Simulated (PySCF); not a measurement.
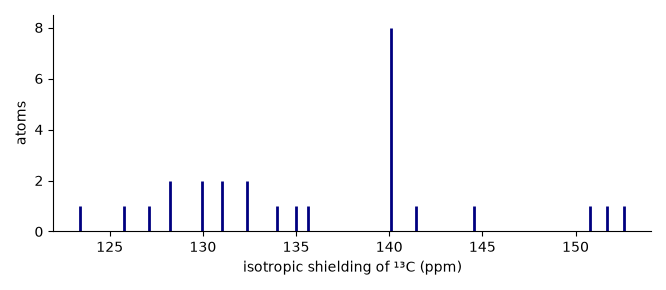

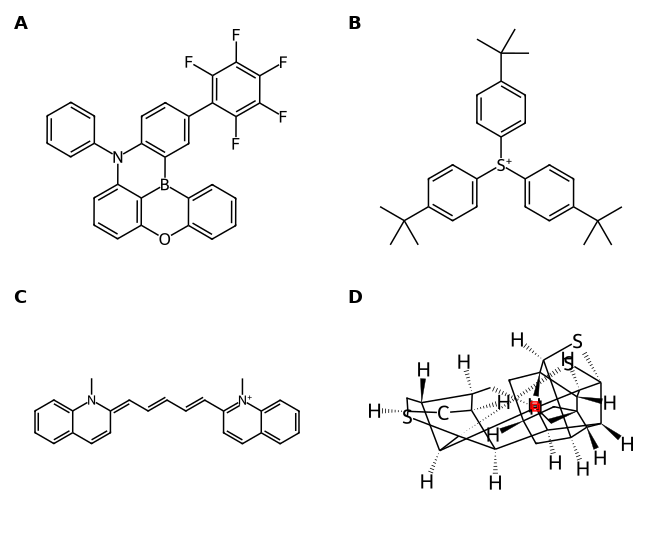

The sticks are computed shieldings of one of the molecules, for one fixed geometry (GFN2-xTB) with near-equal lines merged to their mean. Low shielding means a high chemical shift. Method: GIAO KT3/pcSseg-1 NMR shielding, non-relativistic, gas phase (PySCF 2.14.0).

Question: Which molecule gives this pattern?

Answer: D, `C1[C@H]2C[C@H]3[C@@H]4S[C@@]56S[C@@]78S[C@H]9C[C@@H]%10[C@H]%11C[C@@]%12%13C[C@@](C2)([C@H]([C@H]14)[C@H]5[C@@H]%12[C@@H]%107)[C@@H]3[C@@H]6[C@H]%13[C@@H]8[C@H]%11C9`. Its 27 C atoms give lines at 123.4, 125.8, 127.1, 128.2 (2 atoms), 130.0 (2 atoms), 131.0 (2 atoms), 132.4 (2 atoms), 134.0, 135.0, 135.6, 140.1 (8 atoms), 141.4, 144.5, 150.8, 151.7, 152.6 ppm.

The geometry is semi-empirical. Around B such bond lengths and angles can be off by a tenth of an ångström or more and by several degrees, and values that hang on the shape move with them.

Timing: 4 timed runs behind this (KT3/pcSseg-1 NMR shielding; inputs of 50 to 70 atoms) took 63 s to 3.5 min of wall time each, on 2 threads of Arm Neoverse N1 or Intel Xeon at 2.5 GHz. The hosts were shared with other jobs.
